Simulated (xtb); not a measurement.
## Geometry relaxation of SiCl2F2 (part 1 of 2)

SiCl2F2, SMILES F[Si](F)(Cl)Cl, computed with GFN1-xTB (xtb 6.7.1).

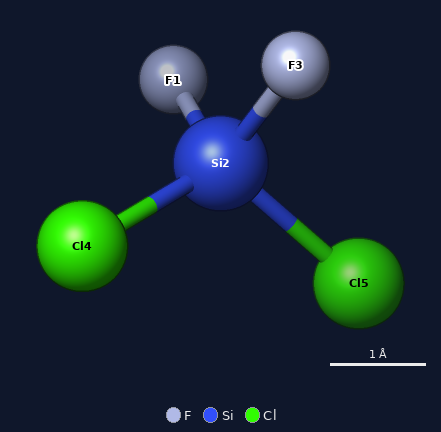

*The starting structure (ball-and-stick view, seen at a tilt; atoms are numbered from 1 in the order of the input).*

Bond lengths as drawn: Cl–Si 2.03 to 2.05 Å and F–Si 1.48 to 1.64 Å.

### Input file (start.xyz)
```
5
start
F      0.13397    -0.18896     1.58946
Si     0.00970     0.00582     0.12401
F      1.08486    -1.06170    -0.49582
Cl    -1.80698    -0.52352    -0.67716
Cl     0.71379     1.80794    -0.48142
```

### File xcontrol
```
$chrg 0
$spin 0
$end
```

Hardware: 1 thread of Intel Xeon @ 2.70GHz, 189 GiB of memory available, shared host.

Launched with:
```bash
xtb start.xyz -o crude --gfn 1 --input xcontrol --parallel 1 | tee start.out
```

### What the program printed
```
* xtb version 6.7.1
   ID    Z sym.   atoms
    1    9 F      1, 3
    2   14 Si     2
    3   17 Cl     4, 5

           -------------------------------------------------
          |                Calculation Setup                |
           -------------------------------------------------

          program call               : xtb start.xyz -o crude --gfn 1 --input xcontrol --parallel 1
          coordinate file            : start.xyz
          omp threads                :                     1

           -------------------------------------------------
          |                 G F N 1 - x T B                 |
           -------------------------------------------------

      * Hamiltonian:
        H0-scaling (s, p, d)           1.850000    2.250000    2.000000
        zeta-weighting                 0.000000
      * Dispersion:
        s8                             2.400000
        a1                             0.630000
        a2                             5.000000
        s9                             0.000000
      * Repulsion:
        kExp                           1.500000
        rExp                           1.000000
      * Coulomb:
        alpha                          2.000000
        third order                    atomic
        anisotropic                    false
      * Halogen bond correction:
        rad-scale                      1.300000
        damping                        0.440000

          ...................................................
          :                      SETUP                      :
          :.................................................:
          :  # basis functions                  38          :
          :  # atomic orbitals                  35          :
          :  # shells                           13          :
          :  # electrons                        32          :
          :  # halogen bonds                     0          :
          :  max. iterations                   250          :
          :  Hamiltonian                  GFN1-xTB          :
          :  restarted?                      false          :
          :  GBSA solvation                  false          :
          :  PC potential                    false          :
          :  electronic temp.          300.0000000     K    :
          :  accuracy                    1.0000000          :
          :  -> integral cutoff          0.2500000E+02      :
          :  -> integral neglect         0.1000000E-07      :
          :  -> SCF convergence          0.1000000E-05 Eh   :
          :  -> wf. convergence          0.2000000E-04 e    :
          :  Broyden damping             0.4000000          :
          :  net charge                          0          :
          :  unpaired electrons                  0          :
          ...................................................

 iter      E             dE          RMSdq      gap      omega  full diag
   1    -20.9678688 -0.209679E+02  0.837E+00    7.74       0.0  T
   2    -20.9753488 -0.748005E-02  0.489E+00    8.02       1.0  T
   3    -20.9615551  0.137937E-01  0.141E+00    7.69       1.0  T
   4    -20.9774978 -0.159427E-01  0.233E-01    7.96       1.0  T
   5    -20.9777275 -0.229653E-03  0.893E-02    7.92       1.0  T
   6    -20.9777435 -0.159938E-04  0.421E-03    7.92      10.6  T
   7    -20.9777435 -0.529816E-07  0.556E-04    7.92      80.4  T
   8    -20.9777435 -0.213962E-09  0.247E-04    7.92     180.8  T
   9    -20.9777435 -0.494502E-10  0.427E-05    7.92    1047.2  T
  10    -20.9777435 -0.276401E-11  0.137E-06    7.92   32595.6  T

   *** convergence criteria satisfied after 10 iterations ***

         #    Occupation            Energy/Eh            Energy/eV
      -------------------------------------------------------------
         1        2.0000           -0.9237260             -25.1359
       ...           ...                  ...                  ...
        10        2.0000           -0.5245318             -14.2732
        11        2.0000           -0.5220603             -14.2060
        12        2.0000           -0.4924650             -13.4007
        13        2.0000           -0.4907979             -13.3553
        14        2.0000           -0.4813342             -13.0978
        15        2.0000           -0.4784939             -13.0205
        16        2.0000           -0.4712470             -12.8233 (HOMO)
        17                         -0.1800289              -4.8988 (LUMO)
        18                         -0.1252919              -3.4094
        19                         -0.1111970              -3.0258
        20                         -0.0960311              -2.6131
        21                         -0.0586695              -1.5965
       ...                                ...                  ...
        35                          0.9584643              26.0811
      -------------------------------------------------------------
                  HL-Gap            0.2912181 Eh            7.9244 eV
             Fermi-level           -0.3256379 Eh           -8.8611 eV

 SCC (total)                   0 d,  0 h,  0 min,  0.008 sec
 SCC setup                      ...        0 min,  0.000 sec (  1.249%)
 Dispersion                     ...        0 min,  0.000 sec (  0.340%)
 classical contributions        ...        0 min,  0.000 sec (  0.144%)
 integral evaluation            ...        0 min,  0.002 sec ( 24.885%)
 iterations                     ...        0 min,  0.003 sec ( 32.269%)
 molecular gradient             ...        0 min,  0.003 sec ( 38.811%)
 printout                       ...        0 min,  0.000 sec (  2.199%)

         :::::::::::::::::::::::::::::::::::::::::::::::::::::
         ::                     SUMMARY                     ::
         :::::::::::::::::::::::::::::::::::::::::::::::::::::
         :: total energy             -20.917025413635 Eh    ::
         :: gradient norm              0.127977767479 Eh/a0 ::
         :: HOMO-LUMO gap              7.924447133539 eV    ::
         ::.................................................::
         :: SCC energy               -20.977743544233 Eh    ::
         :: -> electrostatic           0.025610474962 Eh    ::
         :: repulsion energy           0.062597087346 Eh    ::
         :: dispersion energy         -0.001878956747 Eh    ::
         :: halogen bond corr.         0.000000000000 Eh    ::
         :: add. restraining           0.000000000000 Eh    ::
         :: total charge               0.000000000000 e     ::
         :::::::::::::::::::::::::::::::::::::::::::::::::::::

      -----------------------------------------------------------
     |                   =====================                   |
     |                        A N C O P T                        |
     |                   =====================                   |
     |               Approximate Normal Coordinate               |
     |                Rational Function Optimizer                |
      -----------------------------------------------------------
      -----------------------------------------------------------
     |                   =====================                   |
     |                        A N C O P T                        |
     |                   =====================                   |
     |               Approximate Normal Coordinate               |
     |                Rational Function Optimizer                |
      -----------------------------------------------------------

          ...................................................
          :                      SETUP                      :
          :.................................................:
          :   optimization level             crude          :
          :   max. optcycles                   200          :
          :   ANC micro-cycles                  20          :
          :   degrees of freedom                 9          :
          :.................................................:
          :   RF solver                   davidson          :
          :   write xtbopt.log                true          :
          :   linear?                        false          :
          :   energy convergence         0.5000000E-03 Eh   :
          :   grad. convergence          0.1000000E-01 Eh/α :
          :   maxmium RF displ.          1.0000000          :
          :   Hlow (freq-cutoff)         0.1000000E-01      :
          :   Hmax (freq-cutoff)         5.0000000          :
          :   S6 in model hess.         20.0000000          :
          ...................................................

generating ANC from exact Hessian ...
Using Lindh-Hessian (1995)
 Shifting diagonal of input Hessian by    0.0000000000000000
 Lowest  eigenvalues of input Hessian
    0.000000    0.000000    0.000000    0.000000    0.000000    0.000000
    0.010227    0.026130    0.036011    0.060388    0.160733    0.289535
    0.436048    1.460255    2.369143
 Highest eigenvalues
    0.060388    0.160733    0.289535    0.436048    1.460255    2.369143

........................................................................
.............................. CYCLE    1 ..............................
........................................................................

 iter      E             dE          RMSdq      gap      omega  full diag
   1    -20.9777435 -0.209777E+02  0.397E-08    7.92       0.0  T
   2    -20.9777435 -0.710543E-14  0.293E-08    7.92  100000.0  T
   3    -20.9777435  0.532907E-13  0.146E-08    7.92  100000.0  T
     SCC iter.                  ...        0 min,  0.001 sec
     gradient                   ...        0 min,  0.003 sec
 * total energy  :   -20.9170254 Eh     change        0.3907985E-13 Eh
   gradient norm :     0.1279778 Eh/α   predicted     0.0000000E+00 (-100.00%)
   displ. norm   :     0.2825356 α      lambda       -0.1164909E-01
   maximum displ.:     0.1669586 α      in ANC's #3, #1, #5, ...

........................................................................
.............................. CYCLE    2 ..............................
........................................................................

 iter      E             dE          RMSdq      gap      omega  full diag
   1    -20.9855003 -0.209855E+02  0.271E-01    8.48       0.0  T
   2    -20.9860253 -0.525065E-03  0.871E-02    8.52       1.0  T
   3    -20.9860498 -0.244801E-04  0.637E-02    8.50       1.0  T
   4    -20.9860671 -0.173377E-04  0.281E-02    8.51       1.6  T
   5    -20.9860674 -0.219656E-06  0.397E-03    8.51      11.3  T
   6    -20.9860674 -0.175098E-07  0.894E-04    8.51      50.0  T
   7    -20.9860674 -0.328715E-09  0.196E-04    8.51     228.4  T
   8    -20.9860674 -0.318749E-10  0.872E-06    8.51    5127.6  T
     SCC iter.                  ...        0 min,  0.002 sec
     gradient                   ...        0 min,  0.003 sec
 * total energy  :   -20.9240620 Eh     change       -0.7036625E-02 Eh
   gradient norm :     0.0681980 Eh/α   predicted    -0.6289498E-02 ( -10.62%)
   displ. norm   :     0.2494269 α      lambda       -0.5155445E-02
   maximum displ.:     0.2169488 α      in ANC's #1, #3, #2, ...

........................................................................
.............................. CYCLE    3 ..............................
........................................................................

 iter      E             dE          RMSdq      gap      omega  full diag
   1    -20.9835335 -0.209835E+02  0.211E-01    8.32       0.0  T
   2    -20.9839254 -0.391932E-03  0.371E-02    8.34       1.2  T
   3    -20.9839289 -0.349709E-05  0.163E-02    8.34       2.7  T
   4    -20.9839286  0.284621E-06  0.902E-03    8.34       5.0  T
   5    -20.9839291 -0.473817E-06  0.232E-03    8.34      19.3  T
   6    -20.9839291 -0.561676E-08  0.226E-04    8.34     198.2  T
   7    -20.9839291 -0.119154E-09  0.339E-05    8.34    1319.2  T
   8    -20.9839291 -0.208544E-11  0.419E-06    8.34   10664.0  T
     SCC iter.                  ...        0 min,  0.002 sec
     gradient                   ...        0 min,  0.003 sec
 * total energy  :   -20.9267663 Eh     change       -0.2704286E-02 Eh
   gradient norm :     0.0221067 Eh/α   predicted    -0.2738093E-02 (   1.25%)
   displ. norm   :     0.2034439 α      lambda       -0.1784063E-02
   maximum displ.:     0.1832146 α      in ANC's #1, #3, #6, ...

........................................................................
.............................. CYCLE    4 ..............................
........................................................................

 iter      E             dE          RMSdq      gap      omega  full diag
   1    -20.9808990 -0.209809E+02  0.127E-01    8.42       0.0  T
   2    -20.9810179 -0.118899E-03  0.411E-02    8.40       1.1  T
   3    -20.9810243 -0.639783E-05  0.280E-02    8.41       1.6  T
   4    -20.9810283 -0.401390E-05  0.112E-02    8.41       4.0  T
   5    -20.9810283 -0.577067E-07  0.155E-03    8.41      28.8  T
   6    -20.9810283 -0.181042E-08  0.519E-04    8.41      86.2  T
   7    -20.9810283 -0.816236E-10  0.525E-05    8.41     851.4  T
   8    -20.9810283 -0.465050E-11  0.206E-06    8.41   21756.9  T
     SCC iter.                  ...        0 min,  0.002 sec
     gradient                   ...        0 min,  0.003 sec
 * total energy  :   -20.9273225 Eh     change       -0.5561789E-03 Eh
   gradient norm :     0.0062721 Eh/α   predicted    -0.9289529E-03 (  67.02%)
   displ. norm   :     0.1161390 α      lambda       -0.4435341E-03
   maximum displ.:     0.0970932 α      in ANC's #1, #2, #3, ...

........................................................................
.............................. CYCLE    5 ..............................
........................................................................
```

Timing: the xtb run behind this (5 atoms in its input) took 0.1 s on one thread of Intel Xeon at 2.7 GHz. The machine was shared with other jobs.
